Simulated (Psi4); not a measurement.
# Property calculation of GaBH3ClO

System: GaBH3ClO.
Method: PBE0/def2-SVP, RKS (Psi4 1.11).

The geometry comes from this level: PBE0-D4/def2-TZVP.

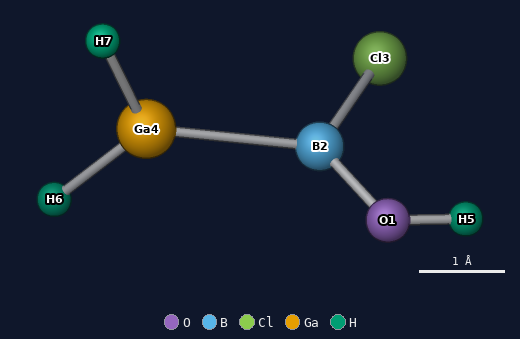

Figure 1. The structure (ball-and-stick view, seen at a tilt; atoms are numbered from 1 in the order of the input). Sticks mark near contacts. Bond lengths as drawn: B–Cl 1.79 Å, B–Ga 2.09 Å, B–O 1.34 Å, Ga–H 1.57 Å and H–O 0.97 Å.

### The input (bclgah3o.py)
```python
import psi4

psi4.set_memory(1600000000)
psi4.set_num_threads(1)
psi4.set_output_file('psi4.out', False)

m = psi4.geometry("""
O     -0.845500    -1.229100     0.927100
B     -0.031900    -0.664900     0.017900
Cl     0.899000    -1.736200    -1.070500
Ga     0.202400     1.406200    -0.190800
H     -0.850900    -2.194300     0.905900
H     -0.691300     2.232500    -1.186100
H      1.318000     2.185900     0.596500
units angstrom
symmetry c1
""")

psi4.set_options({
    'puream': True,
    'scf_type': 'pk',
    'dft_radial_points': 99,
    'dft_spherical_points': 590,
})

e_tot, wfn = psi4.energy("pbe0/def2-SVP", return_wfn=True)
psi4.oeprop(wfn, "DIPOLE", "QUADRUPOLE", "MULLIKEN_CHARGES", "LOWDIN_CHARGES")
print('E =', round(e_tot, 9))
```

Command:
```bash
python bclgah3o.py
```

### What the program printed
```
Psi4 1.11 release

   => Loading Basis Set <=

    Name: DEF2-SVP
    Role: ORBITAL
    Keyword: BASIS

         ---------------------------------------------------------
                                   SCF
                              RKS Reference
                        1 Threads,   1525 MiB Core
         ---------------------------------------------------------

  ==> Geometry <==

    Molecular point group: c1
    Full point group: C1

    Geometry (in Angstrom), charge = 0, multiplicity = 1:

       Center              X                  Y                   Z               Mass
    ------------   -----------------  -----------------  -----------------  -----------------
         O           -1.079118485277    -1.314763864064     1.190241211634    15.994914619570
         B           -0.265518485277    -0.750563864064     0.281041211634    11.009305360000
         CL           0.665381514723    -1.821863864064    -0.807358788366    34.968852682000
         GA          -0.031218485277     1.320536135936     0.072341211634    68.925573500000
         H           -1.084518485277    -2.279963864064     1.169041211634     1.007825032230
         H           -0.924918485277     2.146836135936    -0.922958788366     1.007825032230
         H            1.084381514723     2.100236135936     0.859641211634     1.007825032230

  Running in c1 symmetry.

  Rotational constants: A =      0.20404  B =      0.05747  C =      0.04573 [cm^-1]
  Rotational constants: A =   6116.87609  B =   1723.04181  C =   1370.87887 [MHz]
  Nuclear repulsion =  275.852652829301860

  Charge       = 0
  Multiplicity = 1
  Electrons    = 64
  Nalpha       = 32
  Nbeta        = 32

  ==> Algorithm <==

  SCF Algorithm Type is PK.
  DIIS enabled.
  MOM disabled.
  Fractional occupation disabled.
  Guess Type is SAD.
  Energy threshold   = 1.00e-06
  Density threshold  = 1.00e-06
  Integral threshold = 1.00e-12

  ==> Primary Basis <==

  Basis Set: DEF2-SVP
    Blend: DEF2-SVP
    Number of shells: 41
    Number of basis functions: 93
    Number of Cartesian functions: 99
    Spherical Harmonics?: true
    Max angular momentum: 2

  ==> DFT Potential <==

   => LibXC <=

    Version 7.1.2

   => Composite Functional: PBE0 <=

    PBE0 Hyb-GGA Exchange-Correlation Functional

    Deriv               =              1
    GGA                 =           TRUE
    Meta                =          FALSE

    Exchange Hybrid     =           TRUE
    MP2 Hybrid          =          FALSE

   => Exchange Functionals <=

    0.7500   Perdew, Burke & Ernzerhof

   => Exact (HF) Exchange <=

    0.2500               HF

   => Correlation Functionals <=

    1.0000   Perdew, Burke & Ernzerhof

   => LibXC Density Thresholds  <==

    XC_HYB_GGA_XC_PBEH:  1.00E-15

   => Molecular Quadrature <=

    Radial Scheme          =       TREUTLER
    Pruning Scheme         =           NONE
    Nuclear Scheme         =       TREUTLER

    Blocking Scheme        =         OCTREE
    BS radius alpha        =              1
    Pruning alpha          =              1
    Radial Points          =             99
    Spherical Points       =            590
    Total Points           =         388107
    Total Blocks           =           2816
    Max Points             =            256
    Max Functions          =             87
    Weights Tolerance      =       1.00E-15

  ==> Integral Setup <==

  Using in-core PK algorithm.
   Calculation information:
      Number of atoms:                   7
      Number of AO shells:              41
      Number of primitives:             87
      Number of atomic orbitals:        99
      Number of basis functions:        93

      Integral cutoff                 1.00e-12
      Number of threads:                 1

  Performing in-core PK
  Using 19110012 doubles for integral storage.
  We computed 301995 shell quartets total.
  Whereas there are 371091 unique shell quartets.

  ==> DiskJK: Disk-Based J/K Matrices <==

    J tasked:                  Yes
    K tasked:                  Yes
    wK tasked:                  No
    Memory [MiB]:              570
    Schwarz Cutoff:          1E-12

  Cached 50.0% of DFT collocation blocks in 0.360 [GiB].

  Minimum eigenvalue in the overlap matrix is 9.1562606025E-03.
  Reciprocal condition number of the overlap matrix is 2.0581731540E-03.
    Using symmetric orthogonalization.

  ==> Pre-Iterations <==

  SCF Guess: Superposition of Atomic Densities via on-the-fly atomic UHF (no occupation information).

   -------------------------
    Irrep   Nso     Nmo
   -------------------------
     A         93      93
   -------------------------
    Total      93      93
   -------------------------

  ==> Iterations <==

                        Total Energy        Delta E     RMS |[F,P]|

   @RKS iter SAD: -2482.36062196815465   -2.48236e+03   0.00000e+00
   @RKS iter   1: -2484.10920745064232   -1.74859e+00   2.74397e-02 DIIS/ADIIS
   @RKS iter   2: -2436.13431820986716    4.79749e+01   9.06158e-02 DIIS/ADIIS
   @RKS iter   3: -2484.56172174888388   -4.84274e+01   2.89927e-02 DIIS/ADIIS
   @RKS iter   4: -2485.96155318291903   -1.39983e+00   4.00156e-03 DIIS/ADIIS
   @RKS iter   5: -2485.97610524934635   -1.45521e-02   3.38566e-03 DIIS/ADIIS
   @RKS iter   6: -2486.01187348900021   -3.57682e-02   2.02392e-04 DIIS/ADIIS
   @RKS iter   7: -2486.01203980442233   -1.66315e-04   3.57227e-05 DIIS
   @RKS iter   8: -2486.01204545869086   -5.65427e-06   9.92648e-06 DIIS
   @RKS iter   9: -2486.01204577205181   -3.13361e-07   3.87684e-06 DIIS
   @RKS iter  10: -2486.01204584874677   -7.66950e-08   7.35157e-07 DIIS
  Energy and wave function converged.

  ==> Post-Iterations <==

   Electrons on quadrature grid:
      Ntotal   =   64.0000002665 ; deviation = 2.665e-07

    Orbital Energies [Eh]
    ---------------------

    Doubly Occupied:

       1A   -372.863554     2A   -101.679796     3A    -46.032666
       4A    -40.760283     5A    -40.756122     6A    -40.756008
       7A    -19.254541     8A     -9.531957     9A     -7.270210
      10A     -7.265462    11A     -7.264402    12A     -6.860485
      13A     -5.554974    14A     -3.831237    15A     -3.818960
      16A     -3.818322    17A     -1.070753    18A     -0.856341
      19A     -0.854692    20A     -0.850717    21A     -0.849292
      22A     -0.844593    23A     -0.842811    24A     -0.604787
      25A     -0.488479    26A     -0.465724    27A     -0.416504
      28A     -0.410238    29A     -0.344475    30A     -0.343305
      31A     -0.307336    32A     -0.276399

    Virtual:

      33A     -0.060276    34A     -0.019180    35A      0.058110
      36A      0.067883    37A      0.085553    38A      0.110171
      39A      0.146205    40A      0.157054    41A      0.196645
      42A      0.245027    43A      0.263345    44A      0.300800
      45A      0.340810    46A      0.343358    47A      0.353613
      48A      0.413473    49A      0.469943    50A      0.489304
      51A      0.493669    52A      0.524402    53A      0.589333
      54A      0.612331    55A      0.643037    56A      0.695877
      57A      0.741901    58A      0.769351    59A      0.787505
      60A      0.807864    61A      0.835227    62A      0.870567
      63A      0.916497    64A      0.949618    65A      1.054311
      66A      1.066751    67A      1.150435    68A      1.153228
      69A      1.232581    70A      1.249660    71A      1.329712
      72A      1.402073    73A      1.492987    74A      1.531399
      75A      1.560595    76A      1.579734    77A      1.617426
      78A      1.676756    79A      1.733594    80A      1.758621
      81A      1.867947    82A      1.871946    83A      2.058906
      84A      2.159457    85A      2.220931    86A      2.244249
      87A      2.373432    88A      2.519222    89A      2.851764
      90A      2.967805    91A      3.043089    92A      3.315797
      93A      3.690561

    Final Occupation by Irrep:
              A
    DOCC [    32 ]
    NA   [    32 ]
    NB   [    32 ]

  @RKS Final Energy: -2486.01204584874677

   => Energetics <=

    Nuclear Repulsion Energy =            275.8526528293018600
    One-Electron Energy =               -4007.5612013114241563
    Two-Electron Energy =                1333.7345360156521110
    DFT Exchange-Correlation Energy =     -88.0380333822767227
    Empirical Dispersion Energy =           0.0000000000000000
    VV10 Nonlocal Energy =                  0.0000000000000000
    Total Energy =                      -2486.0120458487472206

Computation Completed

Properties will be evaluated at   0.000000,   0.000000,   0.000000 [a0]

Properties computed using the SCF density matrix

 Multipole Moments:

 ------------------------------------------------------------------------------------
     Multipole            Electronic (a.u.)      Nuclear  (a.u.)        Total (a.u.)
 ------------------------------------------------------------------------------------

 L = 1.  Multiply by 2.5417464519 to convert [e a0] to [Debye]
 Dipole X            :          0.7885281           -1.0240106           -0.2354825
 Dipole Y            :          3.8476932           -4.4198564           -0.5721632
 Dipole Z            :         -0.7883836            1.0399872            0.2516037
 Magnitude           :                                                    0.6679275

 ------------------------------------------------------------------------------------

	total time  =         17 seconds =       0.28 minutes

Properties will be evaluated at   0.000000,   0.000000,   0.000000 [a0]
OEProp: No title given, name of density matrix used for the following properties is 'SCF density'

 Multipole Moments:

 ------------------------------------------------------------------------------------
     Multipole            Electronic (a.u.)      Nuclear  (a.u.)        Total (a.u.)
 ------------------------------------------------------------------------------------

 L = 1.  Multiply by 2.5417464519 to convert [e a0] to [Debye]
 Dipole X            :          0.7885281           -1.0240106           -0.2354825
 Dipole Y            :          3.8476932           -4.4198564           -0.5721632
 Dipole Z            :         -0.7883836            1.0399872            0.2516037
 Magnitude           :                                                    0.6679275

 L = 2.  Multiply by 1.3450342976 to convert [e a0^2] to [Debye ang]
 Quadrupole XX       :       -104.3606920           72.9664168          -31.3942753
 Quadrupole XY       :         25.5392422          -24.1931208            1.3461214
 Quadrupole XZ       :         67.8764073          -69.0388320           -1.1624247
 Quadrupole YY       :       -534.5402353          504.7635014          -29.7767339
 Quadrupole YZ       :        -42.7096871           41.2512193           -1.4584677
 Quadrupole ZZ       :       -123.7981277           92.5945601          -31.2035677
 Traceless XX        :        149.8723263         -150.4750760           -0.6027497
 Traceless YY        :       -280.3072170          281.3220087            1.0147917
 Traceless ZZ        :        130.4348906         -130.8469327           -0.4120421

 ------------------------------------------------------------------------------------
  Mulliken Charges: (a.u.)
   Center  Symbol    Alpha    Beta     Spin     Total
       1     O     4.05016  4.05016  0.00000 -0.10032
       2     B     2.48977  2.48977  0.00000  0.02046
       3    CL     8.58185  8.58185  0.00000 -0.16369
       4    GA    15.37422 15.37422  0.00000  0.25156
       5     H     0.40698  0.40698  0.00000  0.18603
       6     H     0.54851  0.54851  0.00000 -0.09701
       7     H     0.54852  0.54852  0.00000 -0.09703

   Total alpha = 32.00000, Total beta = 32.00000, Total charge = -0.00000

  Lowdin Charges: (a.u.)
   Center  Symbol    Alpha    Beta     Spin     Total
       1     O     3.97668  3.97668  0.00000  0.04664
       2     B     2.67783  2.67783  0.00000 -0.35565
       3    CL     8.43118  8.43118  0.00000  0.13765
       4    GA    15.38228 15.38228  0.00000  0.23543
       5     H     0.44864  0.44864  0.00000  0.10271
       6     H     0.54169  0.54169  0.00000 -0.08339
       7     H     0.54170  0.54170  0.00000 -0.08340

  Total alpha = 32.00000, Total beta = 32.00000, Total charge = -0.00000
```

### Standard output
```
E = -2486.012045849
```

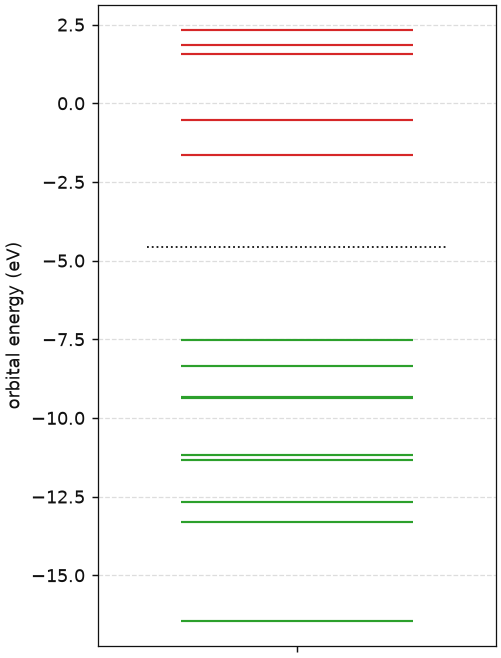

Figure 2. Orbital energies near the frontier; the dotted line parts filled from empty levels, and levels within 0.02 eV of each other stand side by side. Highest filled −7.52 eV, lowest empty −1.64 eV, 5.88 eV apart.

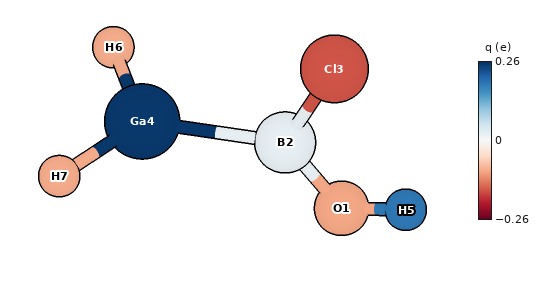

Figure 3. Mulliken charges, as the colour of each atom (ball-and-stick view, seen at a tilt; atoms are numbered from 1 in the order of the input; Mulliken charges depend strongly on the basis). By element: O −0.10, B +0.02, Cl −0.16, Ga +0.25 and H −0.10 to +0.19 e.

### Results in brief

| quantity | value |
| --- | --- |
| outcome | converged |
| total energy | −2486.012046 hartree |
| basis functions | 93 |
| HOMO | −7.52 eV |
| LUMO | −1.64 eV |
| dipole moment | 1.70 D |
| hardware | 1 thread of Intel Xeon @ 2.50GHz (Skylake/Cascade Lake), 12 GiB of memory available, shared host |
| wall time | 18 s |
| peak memory | 0.76 GiB |
